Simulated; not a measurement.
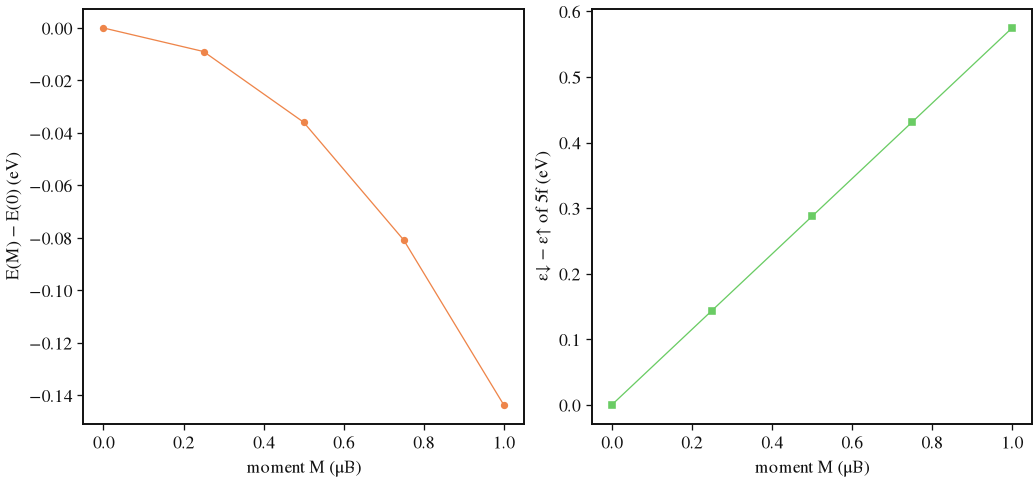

For Md in [Rn] 5f13 7s2, the spin moment of the 5f shell is fixed at a series of values. Computed with the in-house radial solver: scalar-relativistic Kohn-Sham, PBE, spin-polarised, spherical densities, point nucleus. The plot shows the energy and the exchange splitting.

What is the spin-polarisation energy, and which exchange integral follows?

Answer. The energy falls with the moment, to −0.144 eV at M = 1 μB, the largest moment run; with one electron or hole in the shell the exact energy would hardly depend on M, so most of the fall is the functional's fractional-spin error. A fit E = −I M²/4 gives an exchange integral I of about 0.57 eV, and the exchange splitting grows nearly in proportion to M, to 0.575 eV (0.57 eV per μB).

Run times: 5 timed runs behind this took 0.32 to 0.33 s of wall time each (median 0.32 s), on one thread (processor not recorded).
